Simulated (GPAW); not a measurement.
# Cr2C(OH)2 MXene monolayer: simulated STM images

Wanted: filled- and empty-state images of Cr2C(OH)2 MXene monolayer, with its work function.

Program: GPAW 26.7.0. Level of theory: GPAW, PAW setups; layer in a repeated cell with vacuum, relaxation of atoms and in-plane cell, in the first sound run; inputs show where later runs differ. Results are calculated unless marked as measured.

### Step 1. Set-up

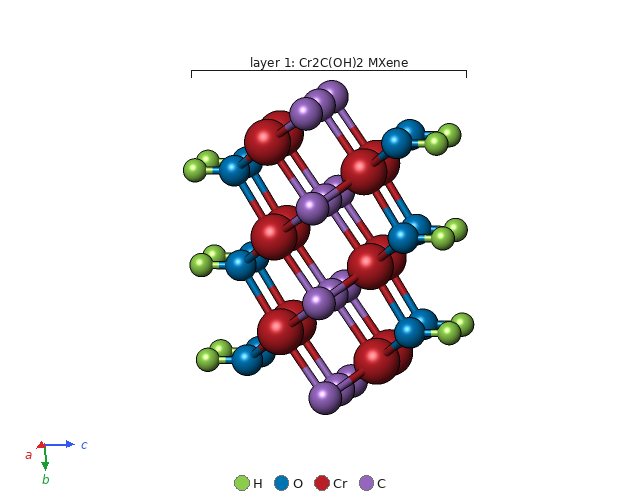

The starting structure, seen from the side, with the c axis across the page (hydrogen green, oxygen blue, chromium red, carbon purple). 2×3×1 cells are drawn. Some periodic images of atoms are drawn too.

The cell holds 7 atoms: 2 H, 2 O, 2 Cr and 1 C. Cell: a = 2.836 Å, b = 2.836 Å, c = 20.169 Å, α = 90.0°, β = 90.0°, γ = 120.0°. Vacuum lies along c.

### Step 2. Relaxation

The atoms are relaxed first, since the surface dipole, and with it the work function, follows the positions of the outer layers.

run.py reads:

```python
import json
import numpy as np
from ase import Atoms
from ase.filters import FrechetCellFilter
from ase.optimize import BFGS
from gpaw import GPAW, PW

slab = Atoms(
    ['H', 'O', 'Cr', 'C', 'Cr', 'O', 'H'],
    positions=[
        [-0.00000, 1.63735, 7.00000],
        [-0.00000, 1.63735, 7.98000],
        [1.41799, 0.81868, 8.96539],
        [0.00000, 0.00000, 10.08439],
        [-0.00000, 1.63735, 11.20339],
        [1.41799, 0.81868, 12.18879],
        [1.41799, 0.81868, 13.16879]],
    cell=[[2.83598, 0.0, 0.0], [-1.41799, 2.45603, 0.0], [0.0, 0.0, 20.1688]],
    pbc=[True, True, True],
    magmoms=[0.0, 0.0, 2.0, 0.0, 2.0, 0.0, 0.0])

slab.calc = GPAW(mode=PW(600), xc='PBE', kpts={'size': (12, 12, 1), 'gamma': True},
                 occupations={'name': 'fermi-dirac', 'width': 0.05}, nbands='160%',
                 convergence={'density': 1e-05}, maxiter=200,
                 symmetry={'tolerance': 1e-3}, txt='slab.txt')
result = {}
# The in-plane cell is free; stress needs a cell that repeats along all three vectors
path = []
opt = BFGS(FrechetCellFilter(slab, mask=[1, 1, 0, 0, 0, 1]), maxstep=0.2)
opt.attach(lambda: path.append((slab.get_potential_energy(), slab.positions.tolist(), slab.get_forces().tolist())))
result['relaxed'] = bool(opt.run(fmax=0.02, steps=45))
result['path'] = path
result['cell'] = slab.cell.tolist()
print('in-plane lattice', slab.cell.cellpar().round(4)[[0, 1, 5]])
energy = slab.get_potential_energy()
fermi = slab.calc.get_fermi_level()
v = slab.calc.get_electrostatic_potential().mean((0, 1)) - fermi
n = slab.calc.get_pseudo_density().mean((0, 1))
L = slab.cell[2, 2]
z = np.arange(len(v)) * L / len(v)
low, high = slab.positions[:, 2].min(), slab.positions[:, 2].max()
below, above = np.interp([low - 4.8, high + 4.8], z, v)
slopes = [np.interp(x, z, np.gradient(v, z)) for x in (low - 4.8, high + 4.8)]
eps = np.array([[slab.calc.get_eigenvalues(k, s) for k in range(len(slab.calc.get_ibz_k_points()))]
                for s in range(slab.calc.get_number_of_spins())]) - fermi
top, bottom = eps[eps < 0].max(), eps[eps > 0].min()
dipole = slab.get_dipole_moment()[2]
print(f'energy {energy:.4f} eV, Fermi level {fermi:.4f} eV, dipole {dipole:.5f} e A')
print(f'potential 4.8 A off the faces, from the Fermi level: lower {below:.4f} eV, upper {above:.4f} eV')
print(f'slope of the potential there: lower {slopes[0]:.5f}, upper {slopes[1]:.5f} eV/A')
print(f'nearest levels on the mesh: {top:.4f} and {bottom:.4f} eV')
print('magnetic moment', round(slab.get_magnetic_moment(), 3))
result.update(energy=energy, fermi=fermi, dipole=dipole, below=below, above=above, slopes=slopes, edges=[top, bottom],
              z=z.tolist(), v=v.tolist(), n=n.tolist(), positions=slab.positions.tolist(),
              forces=slab.get_forces(apply_constraint=False).tolist(), moments=slab.get_magnetic_moments().tolist())
json.dump(result, open('result.json', 'w'))
```

Run with:

```bash
$ OMP_NUM_THREADS=1 OPENBLAS_NUM_THREADS=1 python run.py
```

Output:

```text
Step          Energy          fmax
BFGS:    0      -47.911339        4.117152
BFGS:    1      -48.545922        2.881485
BFGS:    2      -49.031970        1.177149
BFGS:    3      -49.187888        0.974175
BFGS:    4      -49.340461        1.170604
BFGS:    5      -49.489014        0.906456
BFGS:    6      -49.557563        0.753663
BFGS:    7      -49.666718        0.163772
BFGS:    8      -49.664269        0.104371
BFGS:    9      -49.663482        0.080776
BFGS:   10      -49.664468        0.086965
BFGS:   11      -49.671103        0.094432
BFGS:   12      -49.680557        0.079884
BFGS:   13      -49.688701        0.040773
BFGS:   14      -49.690331        0.009339
in-plane lattice [  3.0076   3.0076 120.    ]
energy -49.6788 eV, Fermi level 1.7713 eV, dipole 0.00003 e A
potential 4.8 A off the faces, from the Fermi level: lower 1.6613 eV, upper 1.6623 eV
slope of the potential there: lower -0.00296, upper 0.00249 eV/A
nearest levels on the mesh: -0.0053 and 0.0395 eV
magnetic moment 4.502
```

Run time: 44 min. Hardware: 1 thread of Arm Neoverse V1, shared host; peak memory 0.63 GiB.

Numbers from this step:

```
dipole along the normal                    : 3.20e-5 e·Å
levels nearest the Fermi level on the mesh : -0.005259, 0.03954 eV from the Fermi level
site moments                               : 0.003979, 0.009676, 2.170, -0.1084, 2.170, 0.009676, 0.003979 μB
sum of the site moments                    : 4.259 μB
```

The electrostatic potential energy of an electron (without an applied field's), less the Fermi level, planar mean oscillates, so the rows of the table below give means over windows of 2 Å about each position, cut where the curve ends. Its maxima inside the range that stand out by 2 % of the span (Å: eV): 7.1: 0.108, 8.2: -5.22, 9.7: -8.83, 10.5: -8.83, 11.9: -5.21, 13.0: 0.111. Its minima: 6.8: -1.11, 7.8: -10.5, 9.0: -16.7, 10.1: -13.3, 11.2: -16.7, 12.4: -10.5, 13.4: -1.10.

Electrostatic potential energy of an electron (without an applied field's), less the Fermi level, planar mean against z; means over each step:

| z (Å) | electrostatic potential energy of an electron (without an applied field's), less the Fermi level, planar mean (eV) |
| --- | --- |
| 0 | 1.66 |
| 2 | 1.66 |
| 4 | 1.62 |
| 6 | 0.703 |
| 8 | -7.19 |
| 10 | -11.7 |
| 12 | -8.56 |
| 14 | 0.571 |
| 16 | 1.61 |
| 18 | 1.66 |
| 20 | 1.66 |

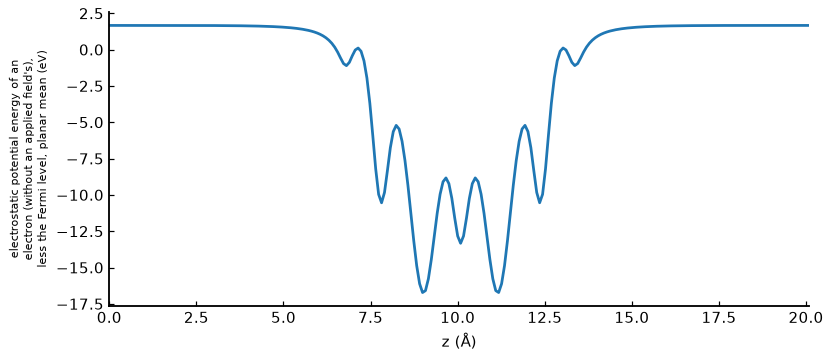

Electrostatic potential energy of an electron (without an applied field's), less the Fermi level, planar mean, plotted against z.

The pseudo valence density, planar mean oscillates, so the rows of the table below give means over windows of 1.09 Å about each position, cut where the curve ends. Its maxima inside the range that stand out by 2 % of the span (Å: e/Å³): 7.9: 0.942, 9.1: 0.646, 10.1: 0.613, 11.1: 0.646, 12.3: 0.942. Its minima: 8.6: 0.423, 9.4: 0.550, 10.8: 0.550, 11.6: 0.423.

The pseudo valence density, planar mean by z; means over each step:

| z (Å) | pseudo valence density, planar mean (e/Å³) |
| --- | --- |
| 2.73 | 6.3e-5 |
| 3.82 | 2.6e-4 |
| 4.91 | 0.00139 |
| 6.00 | 0.0217 |
| 7.09 | 0.333 |
| 8.18 | 0.664 |
| 9.27 | 0.584 |
| 10.36 | 0.590 |
| 11.45 | 0.542 |
| 12.54 | 0.671 |
| 13.63 | 0.102 |
| 14.72 | 0.00458 |
| 15.81 | 5.7e-4 |
| 16.90 | 1.3e-4 |
| 17.99 | 3.0e-5 |

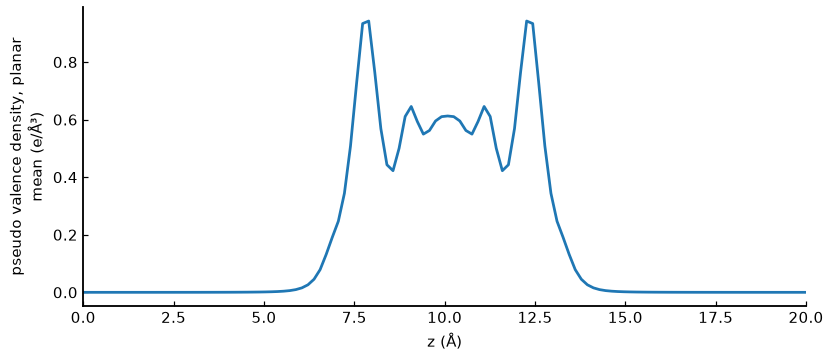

Pseudo valence density, planar mean against z.

Site moment by atom:

| atom | site moment (μB) |
| --- | --- |
| H1 | 0.00 |
| O2 | 0.01 |
| Cr3 | 2.17 |
| C4 | -0.11 |
| Cr5 | 2.17 |
| O6 | 0.01 |
| H7 | 0.00 |

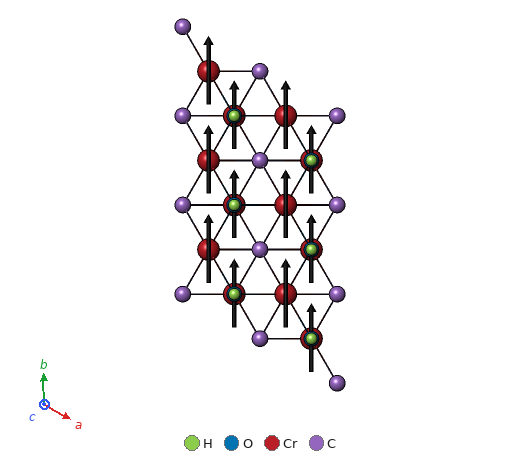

Site moment as arrows, the longest 2.17 μB. Up and down stand for the sign. Arrows give size and sign along the axis of quantisation, drawn up and down the page. 2×3×1 cells are drawn. Some periodic images of atoms are drawn too.

The relaxation lowered the energy of the cell by 1.79 eV (energies extrapolated to zero smearing; the optimiser's log prints free energies). The largest force left on a free atom is 0.0093 eV/Å.

### Step 3. Plane waves, PBE

The work function is the vacuum plateau of the electrostatic potential less the Fermi level; a dipole layer lets the two faces have plateaus of their own.

This step: GPAW, PAW setups; slab in vacuum (GPAW 26.7.0).

The cell differs from the one that the last finished run ended in (c 20.169 → 20.531 Å).

run.py reads:

```python
import json
import numpy as np
from ase import Atoms
from ase.dft.stm import STM
from gpaw import GPAW, PW

slab = Atoms(
    ['H', 'O', 'Cr', 'C', 'Cr', 'O', 'H'],
    positions=[
        [0.00000, 1.73641, 7.00000],
        [-0.00000, 1.73641, 7.97370],
        [1.50378, 0.86821, 9.19481],
        [0.00000, 0.00000, 10.26570],
        [-0.00000, 1.73641, 11.33659],
        [1.50378, 0.86821, 12.55771],
        [1.50378, 0.86821, 13.53141]],
    cell=[[3.00756, 0.0, 0.0], [-1.50378, 2.60463, 0.0], [0.0, 0.0, 20.5314]],
    pbc=[True, True, False],
    magmoms=[0.0, 0.0, 2.0, 0.0, 2.0, 0.0, 0.0])

slab.calc = GPAW(mode=PW(500), xc='PBE', kpts={'size': (12, 12, 1), 'gamma': True},
                 occupations={'name': 'fermi-dirac', 'width': 0.05}, nbands='160%',
                 convergence={'density': 1e-05}, maxiter=200,
                 poissonsolver={'dipolelayer': 'xy'},
                 symmetry={'tolerance': 1e-3}, txt='slab.txt')
result = {}
energy = slab.get_potential_energy()
fermi = slab.calc.get_fermi_level()
v = slab.calc.get_electrostatic_potential().mean((0, 1)) - fermi
n = slab.calc.get_pseudo_density().mean((0, 1))
L = slab.cell[2, 2]
z = np.arange(len(v)) * L / len(v)
low, high = slab.positions[:, 2].min(), slab.positions[:, 2].max()
below, above = np.interp([low - 4.8, high + 4.8], z, v)
slopes = [np.interp(x, z, np.gradient(v, z)) for x in (low - 4.8, high + 4.8)]
eps = np.array([[slab.calc.get_eigenvalues(k, s) for k in range(len(slab.calc.get_ibz_k_points()))]
                for s in range(slab.calc.get_number_of_spins())]) - fermi
top, bottom = eps[eps < 0].max(), eps[eps > 0].min()
dipole = slab.get_dipole_moment()[2]
print(f'energy {energy:.4f} eV, Fermi level {fermi:.4f} eV, dipole {dipole:.5f} e A')
print(f'potential 4.8 A off the faces, from the Fermi level: lower {below:.4f} eV, upper {above:.4f} eV')
print(f'slope of the potential there: lower {slopes[0]:.5f}, upper {slopes[1]:.5f} eV/A')
print(f'nearest levels on the mesh: {top:.4f} and {bottom:.4f} eV')
print('magnetic moment', round(slab.get_magnetic_moment(), 3))
result.update(energy=energy, fermi=fermi, dipole=dipole, below=below, above=above, slopes=slopes, edges=[top, bottom],
              z=z.tolist(), v=v.tolist(), n=n.tolist(), positions=slab.positions.tolist(),
              forces=slab.get_forces(apply_constraint=False).tolist(), moments=slab.get_magnetic_moments().tolist())

# Images need the states of the whole zone, up to time reversal
slab.calc = slab.calc.fixed_density(symmetry={'point_group': False}, txt='states.txt', nbands='220%',
                                    convergence={'bands': 'CBM+0.8'})
stm = STM(slab)
result['stm'] = []
for bias in [-0.5, 0.5]:
    height = high + 4.0
    current = stm.get_averaged_current(bias, height)
    x, y, h = stm.scan(bias, current)
    i, f = divmod(height / L * stm.ldos.shape[2], 1)
    I = abs((1 - f) * stm.ldos[:, :, int(i)] + f * stm.ldos[:, :, int(i) + 1])
    print(f'bias {bias} V: mean current at 4.0 A {current:.4e}, corrugation {np.ptp(h):.4f} A')
    result['stm'].append(dict(bias=bias, current=current, h=(h - high).tolist(), I=I.tolist()))
json.dump(result, open('result.json', 'w'))
```

Output:

```text
energy -48.9727 eV, Fermi level 1.6902 eV, dipole 0.00023 e A
potential 4.8 A off the faces, from the Fermi level: lower 1.6978 eV, upper 1.6963 eV
slope of the potential there: lower -0.00375, upper 0.00375 eV/A
nearest levels on the mesh: -0.0050 and 0.0391 eV
magnetic moment 4.502
bias -0.5 V: mean current at 4.0 A 5.7676e-05, corrugation 0.0245 A
bias 0.5 V: mean current at 4.0 A 5.3598e-04, corrugation 0.0299 A
```

Elapsed: 8.1 min, on 1 thread; peak memory 0.81 GiB.

Numbers from this step:

```yaml
dipole_along_the_normal: 2.32e-4 e·Å
levels_nearest_the_fermi_level_on_the_mesh: -0.005027, 0.03907 eV from the Fermi level
upper_work_function: 1.696 eV
lower_work_function: 1.698 eV
site_moments: 0.004003, 0.009523, 2.169, -0.1086, 2.169, 0.009523, 0.004003 μB
corrugation_minus_0p5: 0.02451 Å
corrugation_0p5: 0.02989 Å
sum_of_the_site_moments: 4.256 μB
```

The electrostatic potential energy of an electron (without an applied field's), less the Fermi level, planar mean oscillates, so the rows of the table below give means over windows of 2 Å about each position, cut where the curve ends. Its maxima inside the range that stand out by 2 % of the span (Å: eV): 7.3: 0.117, 8.5: -5.26, 9.8: -8.93, 10.7: -8.93, 12.1: -5.26, 13.2: 0.115. Its minima: 6.9: -1.05, 8.0: -10.6, 9.2: -16.7, 10.3: -13.3, 11.3: -16.7, 12.5: -10.6, 13.6: -1.05.

Table of electrostatic potential energy of an electron (without an applied field's), less the Fermi level, planar mean by z; means over each step:

| z (Å) | electrostatic potential energy of an electron (without an applied field's), less the Fermi level, planar mean (eV) |
| --- | --- |
| 0 | 1.70 |
| 2 | 1.70 |
| 4 | 1.66 |
| 6 | 0.933 |
| 8 | -5.82 |
| 10 | -11.9 |
| 12 | -9.79 |
| 14 | 0.404 |
| 16 | 1.63 |
| 18 | 1.69 |
| 20 | 1.70 |

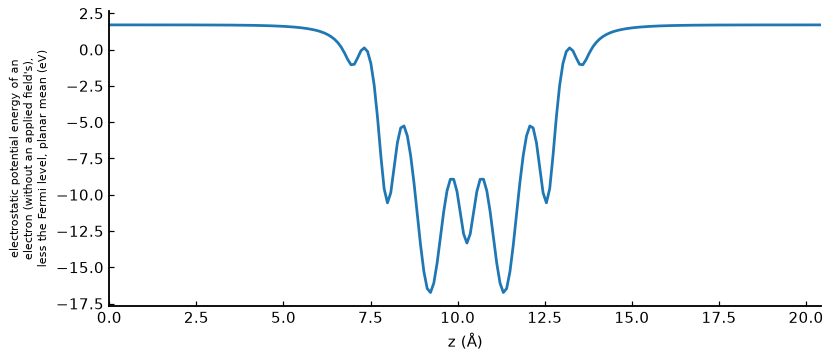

Electrostatic potential energy of an electron (without an applied field's), less the Fermi level, planar mean against z.

The pseudo valence density, planar mean oscillates, so the rows of the table below give means over windows of 2 Å about each position, cut where the curve ends. Its maxima inside the range that stand out by 2 % of the span (Å: e/Å³): 8.0: 0.968, 9.3: 0.634, 10.3: 0.613, 11.2: 0.634, 12.5: 0.968. Its minima: 8.7: 0.421, 9.7: 0.552, 10.8: 0.552, 11.8: 0.421.

Table of pseudo valence density, planar mean by z; means over each step:

| z (Å) | pseudo valence density, planar mean (e/Å³) |
| --- | --- |
| 2 | 2.4e-5 |
| 4 | 3.4e-4 |
| 6 | 0.0294 |
| 8 | 0.553 |
| 10 | 0.590 |
| 12 | 0.636 |
| 14 | 0.105 |
| 16 | 7.6e-4 |
| 18 | 4.9e-5 |

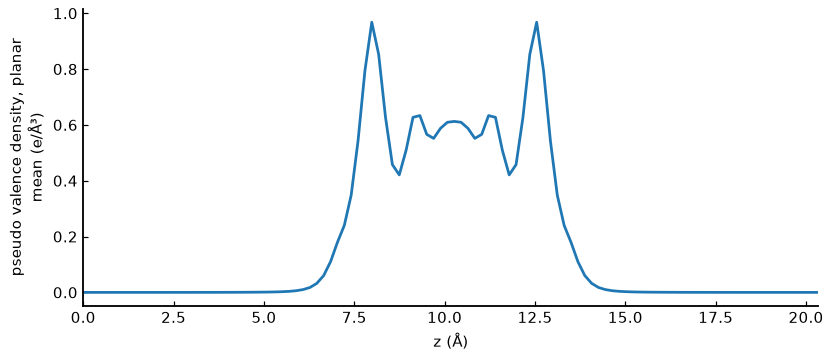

Pseudo valence density, planar mean, plotted against z.

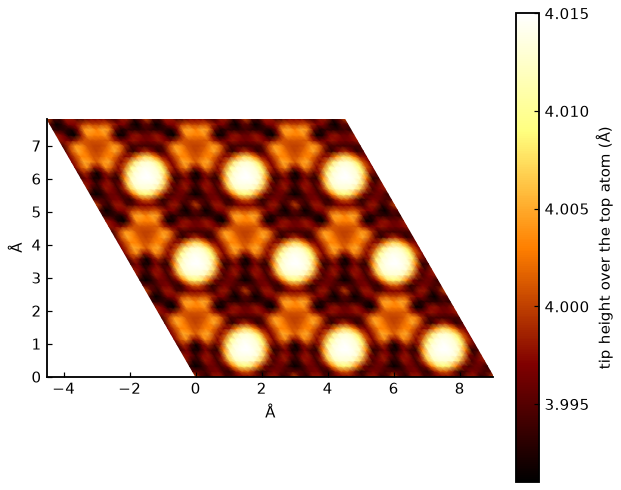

Tip height over the top atom over a1 and a2. Sample bias -0.5 V, constant current at the mean current 4.0 Å over the top atom. The cell is repeated, with its origin at the lower left corner.

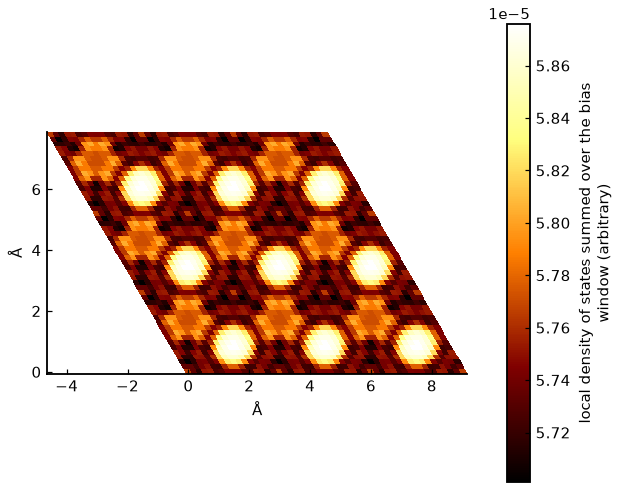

Local density of states summed over the bias window over a1 and a2. Sample bias -0.5 V, constant height 4.0 Å over the top atom. The cell is repeated, with its origin at the lower left corner.

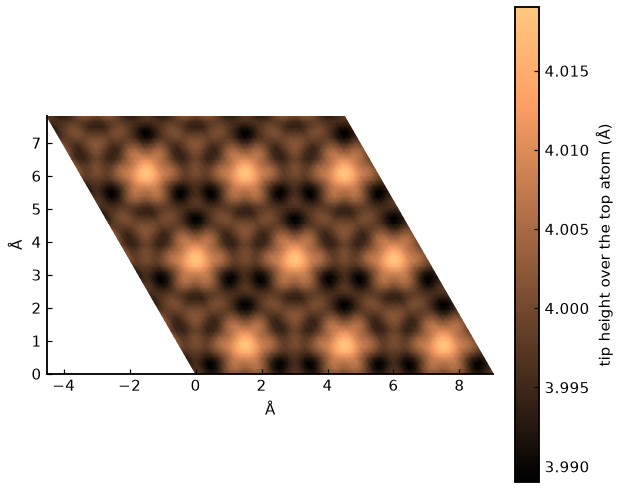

Tip height over the top atom over a1 and a2. Sample bias 0.5 V, constant current at the mean current 4.0 Å over the top atom. The cell is repeated, with its origin at the lower left corner.

(Continued in part 2 of 2.)

[Logs are printed without paths, hosts, clocks, repeated set-up lines and the standing remarks that a program may print on its own settings, such as how far it seeks lower states.]

[Hosts, paths, dates, database ids (printed as entryN), source tags and the programs' standing remarks are cut or masked in the printed files.]
